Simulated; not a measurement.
# Where K sits on Pd(100)

K atoms on one face of a Pd(100) slab of four planes, one for every four atoms of the outermost plane. The atoms were relaxed with LDA. Deeper planes are drawn paler.

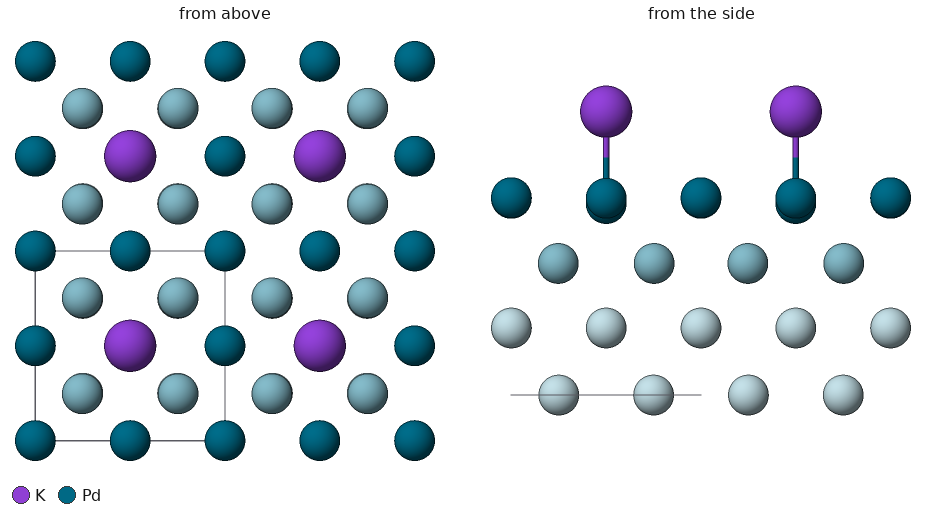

Each K sits on top of one atom, 2.55 Å above the outermost plane of Pd, with K–Pd distances of 2.67 Å. Whether another site would be lower in energy isn't told by this run.

The run (relaxation of atoms and DOS, LDA, KPd16, 17 atoms, k-mesh 6×6×1, cutoff 420 eV) took 2.9 min on 4 threads of Intel Xeon 6975P-C (Granite Rapids), shared host.
